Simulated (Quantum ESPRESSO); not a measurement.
# Energy and gap at +3 % biaxial strain: 1T-BiSI, 1 layer

How the rows were computed: Quantum ESPRESSO 7.5 driven by ASE, PBE, GBRV ultrasoft, ESM (bc1); atomic heights clamped; cell area 15.239 Å² at zero strain.

| strain (%) | energy (meV a cell) | gap on the mesh (eV) |
| --- | --- | --- |
| −3 | 62.96 | 2.097 |
| −1.5 | 14.31 | 2.033 |
| 0 | 0.00 | 1.965 |
| +1.5 | 16.11 | 1.896 |

One more run was made and is withheld. What are energy and gap at +3 %, and how stiff is the sheet?

**Fit.** About zero, E'' = (14.31 + 16.11 − 2 × 0.00)/1.5² = 13.52 meV per %² and E' = (16.11 − 14.31)/3 = 0.60 meV per %. With E = A K ε², where K = (C11 + C22)/2 + C12 (C11 + C12 for a hexagonal sheet), K = 13.52 × 10/(2 × 15.239) × 16.02 = 71 N/m. The parabola gives E(+3 %) = 0.00 + 3 × (0.60) + 4.5 × 13.52 = 62.6 meV. Continuing the last slope, the gap is 2 × 1.896 − 1.965 = 1.827 eV.

**Check.** E = 59.3 meV and the gap 1.825 eV. The parabola misses by +3.4 meV, too high, since bonds soften under tension. The gap's line misses by +0.002 eV.

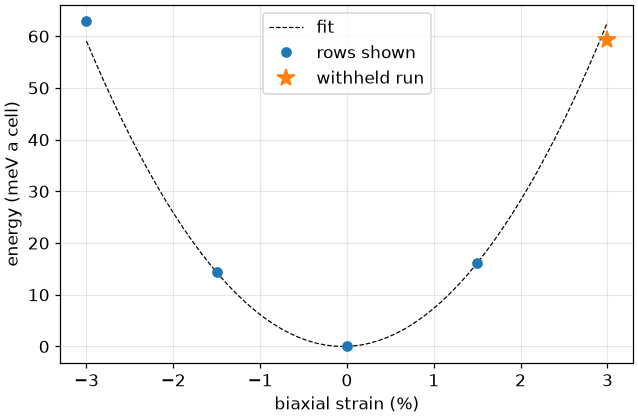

The rows shown, the fit and the withheld run.

Caveats: Clamped heights stiffen sheets with several planes. Semilocal gap, no spin-orbit coupling.

The run (Quantum ESPRESSO, whole script of 5 runs, PBE, BiSI, k-mesh 12×12×1, cutoff 40 Ry) took 6.1 min on 2 MPI ranks of Arm Neoverse V1, shared host.
